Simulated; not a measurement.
# BiBr3 (model cell, started as ReO3 type): a soft mode frozen in, part 3 of 3

Wanted: the energy along a soft mode of BiBr3 (model cell, started as ReO3 type) and the structure at the end.

DFT PBEsol, scalar-relativistic, plane waves, PAW.

So far. Step 4 (The mode frozen in, largest atomic shift 0.14 Å): The run ends at a pressure of 0.72 GPa, with forces up to 0.14 eV/Å. Step 5 (Energy along the mode, all amplitudes (two of the runs …): The lowest of the steps tried is at 0.14 Å, 3.64 meV/atom below the parent; the bottom of the well need not coincide with a step. The relaxed cell has a = 7.868, c = 10.345 Å (conventional setting).

The structure was built from a prototype and need not be the compound's stable phase.

In doubt: the program warns that the response may not be converged on this k-mesh, which bears on the force constants and all frequencies.

### 7. Modes of the new phase

A relaxed structure may still be a saddle point, so its zone-centre modes are computed. The response to a homogeneous field gives the Born charges and the dielectric tensor, and its change with displacement the Raman tensors.

input.yaml reads:

```yaml
crystal:
  lattice:
    - [5.6998723279, -0.1363607813, -0.1363607813]
    - [-0.1363607813, 5.6998723279, 0.1363607813]
    - [-0.1363607813, 0.1363607813, 5.6998723279]
  atoms:
    - { symbol: Bi, position: [0.0279753321, -0.0279753321, -0.0279753321] }
    - { symbol: Br, position: [0.4978587527, 0.02446984, 0.02446984] }
    - { symbol: Br, position: [-0.02446984, 0.5021412473, 0.02446984] }
    - { symbol: Br, position: [-0.02446984, 0.02446984, 0.5021412473] }
kpoints:
  mp_grid: { grid: [6, 6, 6] }
hamiltonian:
  xc: pbesol
scf:
  occupations: { method: fixed }
output:
  eigenvalues: true
phonons:
  method: dfpt
  dielectric: true
  rigid_motions: translations
  raman: true
```

On the command line:

```console
dft run input.yaml --threads 4 --pin off --max-ram 7168MiB --backend cpu --events-out ev --progress --plain --runs-dir out
```

Numbers of over 12 decimals in the logs are rounded to 6 here.

What it wrote:

```text
[...]
Crystal: 4 atoms, lattice volume = 184.868 Å³
Basis set: ecut = 420 eV, 3623 PW (Γ), exchange–correlation on 80×80×80 points (8 copies of the dense FFT grid, shifted against one another)
Bands: 22, of which v1, the nominal top of the filled ones, is band 18 counted from 1 (17 counted from 0)
Symmetry: 6 space group operations
k-points: 112 of 216 (irreducible under 1 space group operation, time reversal used)
[...]
SCF iter   1: F=—  HF=-20453.815849 eV  |F-HF|=—  |Δ(HF+E_count)|=         —  Δρ=2.20e-3  dr2=1.36e-2  ethr=1.77e-3  ⟨swp⟩=5.1  Hψ=10756  notcnv=0  defer=200
[...]
SCF iter   9: F=-20453.817888 eV  HF=-20453.817888 eV  |F-HF|=0.00e0  |Δ(HF+E_count)|=  8.00e-11  Δρ=6.69e-8  dr2=1.34e-11  ethr=1.00e-12  ⟨swp⟩=12.9  Hψ=18833  notcnv=0
SCF 1 converged in 9 iterations: F = -20453.817888 eV  dr2 = 1.34e-11
[...]
NSCF: frozen V_eff on 6 k-points
[...]
Bands: 19, of which v1, the nominal top of the filled ones, is band 18 counted from 1 (17 counted from 0)
k-points: 110 of 1000 (time reversal used)
[...]
Eigensolver: Dense (110 Hₖ)
SCF iter   1: F=—  HF=-20453.815780 eV  |F-HF|=—  |Δ(HF+E_count)|=         —  Δρ=9.27e-5  dr2=1.14e-5  ethr=1.00e-1
[...]
SCF iter   6: F=-20453.815781 eV  HF=-20453.815781 eV  |F-HF|=7.28e-12  |Δ(HF+E_count)|=  2.47e-10  Δρ=9.66e-8  dr2=5.72e-11  ethr=1.00e-12
SCF 1 converged in 6 iterations: F = -20453.815781 eV  dr2 = 5.72e-11
[...]
WARN: field response: the Raman tensors and χ⁽²⁾ stand inside a basis, whose 10×10×10 points do not settle the susceptibility there: take them as unconverged, whatever they are read to err by, and compare with a denser kpoints.mp_grid
WARN: field response: inside a basis, on 10×10×10 points, no mesh in reach settles it: take ε∞, Z* and everything formed from them with what they may err, as stated (eps_inf_uncertainty, zstar_uncertainty_e), and compare with field_mesh: kpoints on a denser kpoints.mp_grid
[...]
SCF converged after 9 iterations
Free energy (F): -20453.817888 eV
[...]
Internal energy: -20453.817888 eV  (E = F + TS)
E sigma→0 (E₀):  -20453.817888 eV
Fermi energy:    0.480099 eV
[...]
--- Band table (eV; the first three rows and the last of 112) ---
  k-point 0: bands = [... 14 lower, -0.5130, -0.3677, -0.3677, -0.2739, 4.9070, 5.8294, 5.8912, 5.8912]
  k-point 1: bands = [... 14 lower, -0.5230, -0.4321, -0.3948, -0.3018, 4.7545, 5.5147, 5.8797, 6.0856]
  k-point 2: bands = [... 14 lower, -0.5283, -0.4940, -0.4745, -0.3182, 3.7374, 5.2879, 5.8638, 6.6326]
  k-point 111: bands = [... 14 lower, 0.0726, 0.0726, 0.1368, 0.4801, 1.9924, 2.1185, 2.1185, 7.0243]
[...]
k mesh reduced under 1 symmetry operation, with k and −k counted as one. Each operation leaves every solved perturbation unchanged. A smaller set is not considered because the run solves the response to a homogeneous field
  ASR residual: 8.725e-5 → 0.000e0 eV/Å²; symmetrization residual: 2.159e-5 eV/Å²
  ASR residual per site (eV/Å²): 8.72e-5 8.40e-5 8.40e-5 8.40e-5
[...]
ε∞ (high-frequency dielectric tensor):
        5.827698     0.101060     0.101060
        0.101060     5.827698    -0.101060
        0.101060    -0.101060     5.827698
  ε⁰ (static dielectric tensor: ions relaxed, cell fixed):
       15.199484     1.559408     1.559408
        1.559408    15.199484    -1.559408
        1.559408    -1.559408    15.199484
  ε⁰ − ε∞ (ionic part):
        9.371786     1.458348     1.458348
        1.458348     9.371786    -1.458348
        1.458348    -1.458348     9.371786
[...]
Born effective charges Z* (e; rows j = field, columns β = displacement):
    site 0:
         5.47111    0.29806    0.29806
         0.29806    5.47111   -0.29806
         0.29806   -0.29806    5.47111
    site 1:
        -4.95254   -0.11261   -0.11261
        -0.20003   -0.25929   -0.01458
        -0.20003   -0.01458   -0.25929
    site 2:
        -0.25929   -0.20003    0.01458
        -0.11261   -4.95254    0.11261
         0.01458    0.20003   -0.25929
    site 3:
        -0.25929    0.01458   -0.20003
         0.01458   -0.25929    0.20003
        -0.11261    0.11261   -4.95254
  Z* charge neutrality: 5.176e-3 e pre-enforcement
  solved inside a basis spanned on kpoints, on 10×10×10 k-points, which do not settle them: ε∞ is read to err by 8.9e-2, Z* by 9.9e-2 e (field_mesh: kpoints solves on kpoints); Z* is corrected for what the basis lacks
[...]
optical modes at Γ without the LO–TO term, one row a degenerate level:
      ω (cm⁻¹)  modes    IR ((D/Å)²/amu)  static Raman (Å⁴/amu)  depolarisation
         10.68      1             0.0000                 0.0000               —
         34.28      2             0.2761               124.3491           0.750
         36.90      2             0.0027               289.3769           0.750
         53.86      1             0.3648               270.8130           0.135
        117.18      2            22.5247              7306.4542           0.750
        137.98      1             8.2578              6788.4567           0.000
  optical modes at Γ + LO–TO along q̂ = [1.0000, 0.0000, 0.0000]:
      ω (cm⁻¹)  modes    IR ((D/Å)²/amu)  static Raman (Å⁴/amu)  depolarisation
         10.68      1             0.0000                 0.0000               —
         34.28      1             0.1381                62.1745           0.750
         35.27      1             0.0488                73.1201           0.607
         36.90      1             0.0014               144.6885           0.750
         36.91      1             0.0012               156.0525           0.748
         54.70      1             0.3178               225.0591           0.244
        117.18      1            11.2624              3653.2271           0.750
        131.60      1             9.3791              5581.0194           0.100
        189.81      1            10.2776              1869.7896           0.144
  optical modes at Γ + LO–TO along q̂ = [0.0000, 1.0000, 0.0000]:
      ω (cm⁻¹)  modes    IR ((D/Å)²/amu)  static Raman (Å⁴/amu)  depolarisation
         10.68      1             0.0000                 0.0000               —
         34.28      1             0.1381                62.1745           0.750
         35.27      1             0.0488                73.1201           0.607
         36.90      1             0.0014               144.6885           0.750
         36.91      1             0.0012               156.0525           0.748
         54.70      1             0.3178               225.0591           0.244
        117.18      1            11.2624              3653.2271           0.750
        131.60      1             9.3791              5581.0194           0.100
        189.81      1            10.2776              1869.7896           0.144
  optical modes at Γ + LO–TO along q̂ = [0.0000, 0.0000, 1.0000]:
      ω (cm⁻¹)  modes    IR ((D/Å)²/amu)  static Raman (Å⁴/amu)  depolarisation
         10.68      1             0.0000                 0.0000               —
         34.28      1             0.1381                62.1745           0.750
         35.27      1             0.0488                73.1201           0.607
         36.90      1             0.0014               144.6885           0.750
         36.91      1             0.0012               156.0525           0.748
         54.70      1             0.3178               225.0591           0.244
        117.18      1            11.2624              3653.2271           0.750
        131.60      1             9.3791              5581.0194           0.100
        189.81      1            10.2776              1869.7896           0.144
```

Run time: 17 min. Hardware: 4 threads of Arm Neoverse N1, shared host; peak memory 2.3 GiB; 59 min of CPU time.

This step gave:

* sum-rule residual before enforcement: 8.72e-5 eV/Å²
* miss of the charge sum rule: 0.005176 e
* estimated error of the dielectric tensor: 0.08867
* estimated error of the Born charges: 0.09875 e
* point group: 3m
* highest optical mode at the zone centre (no LO-TO term): 138.0 cm⁻¹
* lowest optical zone-centre mode: 10.68 cm⁻¹
* mean high-frequency dielectric constant: 5.828
* largest Born charge (third of the trace): 5.471 e
* mean static dielectric constant: 15.20
* top of the zone-centre spectrum with the field: 189.8 cm⁻¹

Without the LO-TO term. Patterns of degenerate modes are one choice out of their space. The modes at Γ (shares of kinetic energy by element, %):

| mode | frequency (cm⁻¹) | symmetry | Bi % | Br % |
| --- | --- | --- | --- | --- |
| 1 | 0.0 | acoustic | 47 | 53 |
| 2 | 0.0 | acoustic | 47 | 53 |
| 3 | 0.0 | acoustic | 47 | 53 |
| 4 | 10.7 | A2 | 0 | 100 |
| 5 | 34.3 | E | 14 | 86 |
| 6 | 34.3 | E | 14 | 86 |
| 7 | 36.9 | E | 12 | 88 |
| 8 | 36.9 | E | 12 | 88 |
| 9 | 53.9 | A1 | 34 | 66 |
| 10 | 117.2 | E | 28 | 72 |
| 11 | 117.2 | E | 28 | 72 |
| 12 | 138.0 | A1 | 19 | 81 |

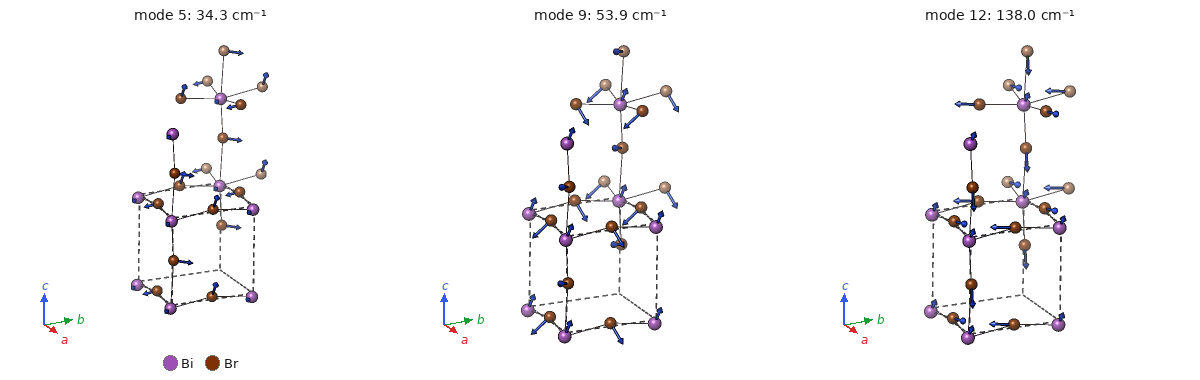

Displacement patterns of modes 5, 9 and 12 at Γ; arrows are exaggerated. 1×1×2 cells are drawn. Some periodic images of atoms are drawn too.

High-frequency dielectric tensor, which the program warns is not settled by the k meshes in reach. Tensor:

|  | x | y | z |
| --- | --- | --- | --- |
| x | 5.828 | 0.101 | 0.101 |
| y | 0.101 | 5.828 | -0.101 |
| z | 0.101 | -0.101 | 5.828 |

Static dielectric tensor, which the program warns is not settled by the k meshes in reach. Tensor:

|  | x | y | z |
| --- | --- | --- | --- |
| x | 15.2 | 1.559 | 1.559 |
| y | 1.559 | 15.2 | -1.559 |
| z | 1.559 | -1.559 | 15.2 |

Optical modes at the zone centre, without and with the macroscopic field of the longitudinal modes; each column is sorted by frequency, so a row need not hold one and the same mode. Modes with and without the field, by row:

| rank among optical modes | no field (cm⁻¹) | q along (1, 0, 0) (cm⁻¹) |
| --- | --- | --- |
| 1 | 10.7 | 10.7 |
| 2 | 34.3 | 34.3 |
| 3 | 34.3 | 35.3 |
| 4 | 36.9 | 36.9 |
| 5 | 36.9 | 36.9 |
| 6 | 53.9 | 54.7 |
| 7 | 117.2 | 117.2 |
| 8 | 117.2 | 131.6 |
| 9 | 138 | 189.8 |

Born charge (rows field, columns displacement) (e), principal values of the symmetric part by kind of site:

| atom | atoms with these values | low | middle | high | mean |
| --- | --- | --- | --- | --- | --- |
| Bi1 | 1 | 4.87 | 5.77 | 5.77 | 5.47 |
| Br2 | 3 | -4.96 | -0.26 | -0.24 | -1.82 |

In full for Bi1:

```
 5.47  0.30  0.30
 0.30  5.47 -0.30
 0.30 -0.30  5.47
```

Transverse modes. Lines of the infrared spectrum (strongest = 100):

| position (cm⁻¹) | label | relative intensity |
| --- | --- | --- |
| 11 | A2 | 0.0 |
| 34 | E | 1.2 |
| 37 | E | 0.0 |
| 54 | A1 | 1.6 |
| 117 | E | 100 |
| 138 | A1 | 37 |

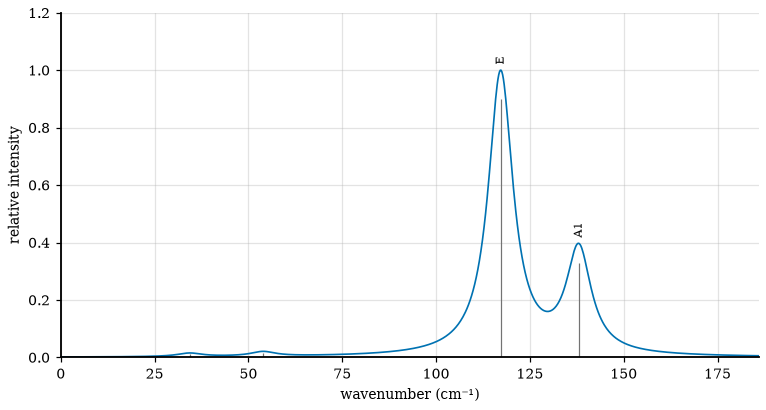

The infrared spectrum, broadened with Lorentzians of width 8 cm⁻¹; bars mark the lines.

Activity x (w_L - w)^4 (n + 1)/w, 532 nm, 300 K; the log calls the Raman tensors unconverged in the k mesh, so the heights are rough; the tensors are static ones, while 532 nm light lies above the computed direct gap, where resonance would change the heights; modes without the macroscopic field alone. Raman lines, with heights relative to the strongest:

| position (cm⁻¹) | label | relative intensity |
| --- | --- | --- |
| 11 | A2 | 0.0 |
| 34 | E | 17 |
| 37 | E | 34 |
| 54 | A1 | 15 |
| 117 | E | 100 |
| 138 | A1 | 70 |

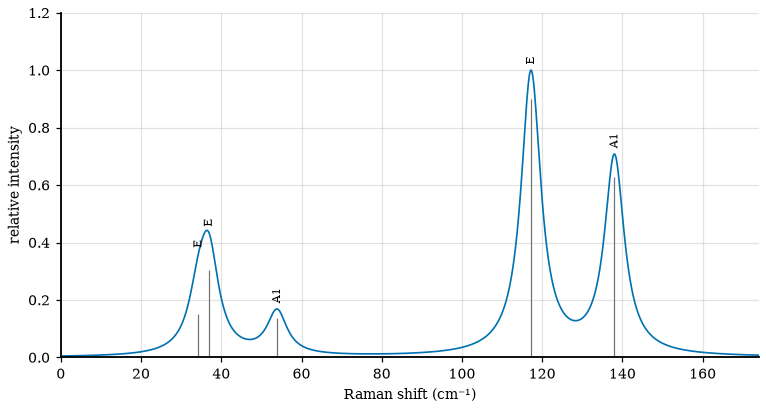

The Raman spectrum, broadened with Lorentzians of width 6 cm⁻¹; bars mark the lines.

Before it was imposed, the acoustic sum rule was missed by 8.7e-5 eV/Å² and the charge sum rule by 0.0052 e. Small misses are needed for a sound result but don't prove that mesh and cutoff are converged. The lowest optical mode is real, 10.7 cm⁻¹.

The log warns of the k mesh: “the force constants stand on the 6×6×6 k-mesh, whose period is 10.04 times the interband length at k = (-0.5000, -0.5000, -0.5000), direct gap 1.512 eV, under 14: take them and everything formed from them as unconverged”.

### 8. What came out

* unstable mode of the parent: q = (0, 0, 0), 54i cm⁻¹
* depth at the lowest point sampled: 3.64 meV/atom
* largest atomic shift at that point: 0.14 Å
* space group reached (within 0.01 Å): R3m
* energy gained over the parent (first relaxation, on the mesh of the frozen mode): 12.4 meV/atom
* volume per atom, phase reached: 46.2 Å³
* gap on the k-mesh, phase reached: 1.44 eV
* lowest optical zone-centre mode, phase reached: 10.7 cm⁻¹
* highest optical mode at the zone centre (no LO-TO term), phase reached: 138 cm⁻¹

In words: Along this mode the structure falls into R3m, 12.4 meV/atom below the parent. At the parent's cell the well is 3.643 meV/atom deep on the steps tried, with its lowest point at a shift of 0.14 Å. Relaxing atoms and cell changes the gain by +8.77 meV/atom against the lowest step (energies at zero smearing). Most of the total comes from this relaxation. The new phase has no imaginary mode at the zone centre of its cell; other wavevectors were not checked. Of the 6 patterns followed to their end from this parent, this one reaches the lowest energy. Another end point lies within 1 meV/atom; how such a difference moves with mesh and cutoff was not tested. Each path keeps the symmetry of its pattern, so a lower phase may lie along a pattern not tried. With the field response the log warns that the k mesh is coarse for the force constants too, so the frequencies may not be converged. The q mesh is too sparse to interpolate, so only the solved wavevectors are given. In at least one run the field response is not settled by the k meshes in reach, so its dielectric tensor, Born charges and longitudinal modes are rough. The program warns that the Raman tensors are not converged in the k mesh, so the intensities are rough. An optical mode within 15 cm⁻¹ of zero is at the mercy of small errors in the force constants, and even its sign is uncertain. Spin-orbit coupling is left out, which can matter for the heavy elements here. The starting cell was built on a prototype and not taken from a measurement, so the phase need not exist.

[Logs are printed without paths, hosts, clocks, repeated set-up lines and the standing remarks that a program may print on its own settings, such as how far it seeks lower states.]

[Hosts, paths, dates, database ids (printed as entryN), source tags and the programs' standing remarks are cut or masked in the printed files.]
